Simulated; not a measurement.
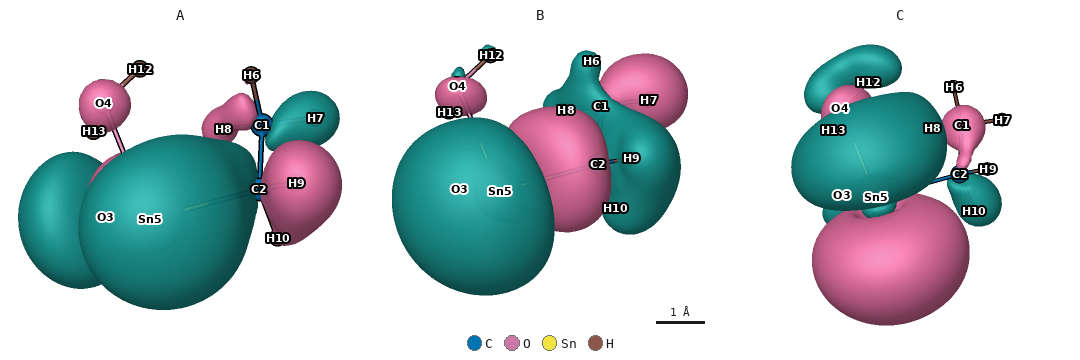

Figure. C2H8O2Sn (SMILES C[CH2][Sn-]([OH])[OH2+]). Three frontier orbitals at ±0.06 Å⁻³ᐟ² (teal and pink are the two phases), in no order.

Geometry: B3LYP-D3(BJ)/def2-SVP; core potentials replace the inner electrons of Sn.

These are results of isolated molecule in a Gaussian basis; Kohn-Sham density functional theory, functional PBE0, not measurements.

```json
{"atom": "C", "x (Å)": "0.5263", "y (Å)": "1.8284", "z (Å)": "-1.5739"}
{"atom": "C", "x (Å)": "1.7607", "y (Å)": "1.4649", "z (Å)": "-0.7501"}
{"atom": "O", "x (Å)": "-0.0448", "y (Å)": "-0.7267", "z (Å)": "0.6214"}
{"atom": "O", "x (Å)": "-0.8953", "y (Å)": "1.5695", "z (Å)": "1.3005"}
{"atom": "Sn", "x (Å)": "1.3630", "y (Å)": "0.6727", "z (Å)": "1.3301"}
{"atom": "H", "x (Å)": "0.0206", "y (Å)": "2.7285", "z (Å)": "-1.1790"}
{"atom": "H", "x (Å)": "0.7616", "y (Å)": "2.0519", "z (Å)": "-2.6297"}
{"atom": "H", "x (Å)": "-0.2149", "y (Å)": "1.0105", "z (Å)": "-1.5778"}
{"atom": "H", "x (Å)": "2.4580", "y (Å)": "2.3177", "z (Å)": "-0.6815"}
{"atom": "H", "x (Å)": "2.3255", "y (Å)": "0.6503", "z (Å)": "-1.2433"}
{"atom": "H", "x (Å)": "0.0493", "y (Å)": "-0.9528", "z (Å)": "-0.3150"}
{"atom": "H", "x (Å)": "-1.0727", "y (Å)": "2.1577", "z (Å)": "0.5506"}
{"atom": "H", "x (Å)": "-1.0270", "y (Å)": "0.6392", "z (Å)": "0.9453"}
```

### Which picture is the HOMO−1, the HOMO and the LUMO?

A is the HOMO−1 (−8.26 eV). It lies mainly on O3 (about 55 %), Sn5 (about 25 %) and C2 (about 10 %). B is the HOMO (−6.12 eV). It lies mainly on Sn5 (about 55 %) and C2 (about 25 %). C is the LUMO (−1.30 eV). By Hirshfeld shares it lies mainly on Sn5 (about 75 %) and O4 (about 5 %).

### What is the HOMO–LUMO gap?

4.82 eV between the orbital energies.

Run time: the run behind this (13 atoms in its input) took 6.3 s of wall time on 2 threads of Arm Neoverse V2. Launch command: `dft run input.yaml --threads 2 --pin off --max-ram 4350MiB --events-out events.jsonl --progress --plain --runs-dir runs`. The host was shared with other jobs. The program was a development build.
